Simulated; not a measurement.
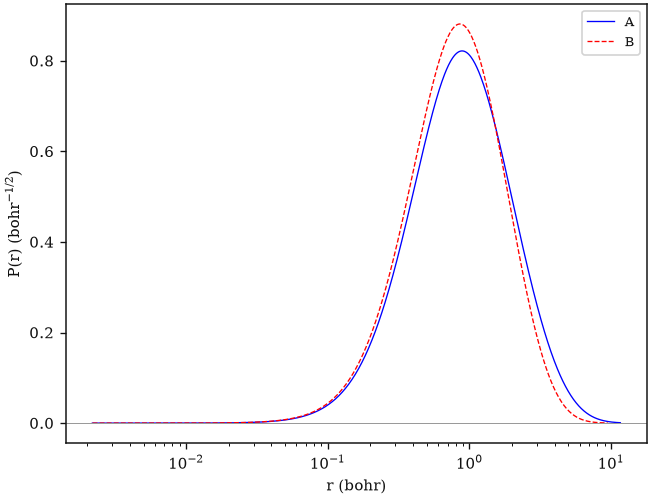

Two charge states of vanadium were computed: V in [Ar] 3d3 4s2 (high spin); V⁺ in [Ar] 3d2 4s2 (high spin). Computed with the in-house radial solver: scalar-relativistic Kohn-Sham, BLYP, spin-polarised, spherical densities, finite nucleus.

The plot shows P(r) = r R(r) of the 3d up orbital in both runs (large components where relativistic).

Assign A and B.

Answer. A is V in [Ar] 3d3 4s2 (high spin) (⟨r⟩ = 1.42 bohr, eigenvalue −5.80 eV); B is V⁺ in [Ar] 3d2 4s2 (high spin) (⟨r⟩ = 1.24 bohr, eigenvalue −18.1 eV). Fewer electrons screen less, so the orbital shrinks.

Time and hardware: of two timed runs behind this, the shorter needed 0.23 s of wall time and the longer 0.24 s, on one thread (processor not recorded).
